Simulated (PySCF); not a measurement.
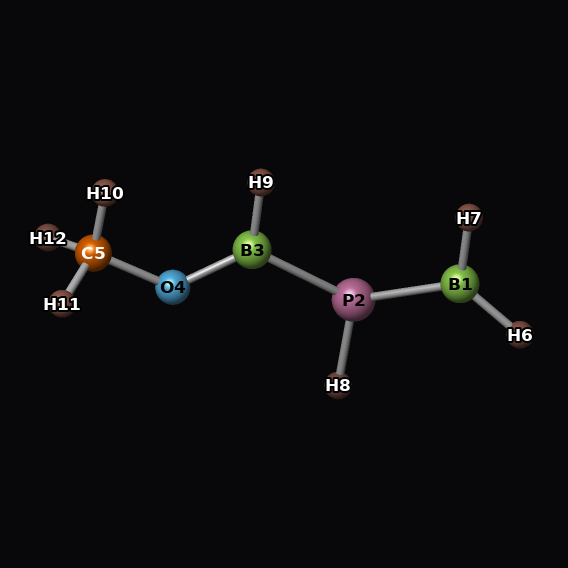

Computed geometry: PBE0-D3(BJ)/def2-SVP optimisation. No frequency run is at hand to confirm it as a minimum. Properties computed with B3LYP/pcJ-1 indirect spin-spin coupling, non-relativistic, gas phase (PySCF 2.14.0). Isotopes: 11B, 13C, 1H, 17O, 31P.

Give the spin–spin coupling constants of these pairs, with the number of bonds between them: B1/P2, B1/H6, B1/H7, B1/B3, P2/H7, B3/H8, B3/H10, B3/H11.

```
   pair  bonds apart  J (Hz)
 B1, P2            1   114.9
 B1, H6            1   152.6
 B1, H7            1   149.9
 B1, B3            2     6.0
 P2, H7            2    22.7
 B3, H8            2     4.6
B3, H10            3     5.7
B3, H11            3     3.7
```

The B3LYP/pcJ-1 indirect spin-spin coupling run behind this (12 atoms in its input) took 34 s of wall time on one thread (processor not recorded).
